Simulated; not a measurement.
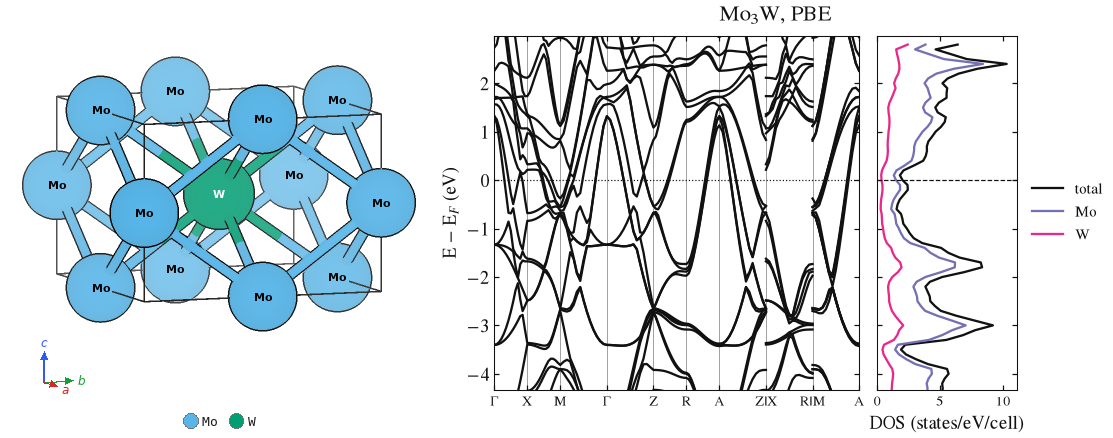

Band structure and density of states, beside the structure. Energies are counted from the Fermi level. The partial curves are projected on Löwdin-orthogonalised atomic shells.

Calculation on Mo₃W, space group P4/mmm, 4 atoms in the cell; a = 4.48 Å, b = 4.48 Å, c = 3.17 Å, α = 90.00°, β = 90.00°, γ = 90.00°.

Method: DFT PBE, scalar-relativistic, plane waves, PAW, no spin polarisation, 10×10×14 k mesh, 420 eV cutoff.

Question: Is there a gap at the Fermi level?

Answer: A metal: 8 bands cross the Fermi level along this path.

Question: What is the density of states at the Fermi level?

Answer: The density of states at the Fermi level is about 2.2 per eV and cell (mean within 0.25 eV), or 0.54 per atom.

The structure is an invented one, so it need not be a known or stable phase. Spin-orbit coupling is left out, which matters for W.

Cost: the PBE single point behind this (4 atoms in its input) needed 41 s on one thread of Intel Xeon 6975P-C (Granite Rapids), with a peak memory of 0.67 GiB. The host was shared, so the time is rough. The program was a development build.
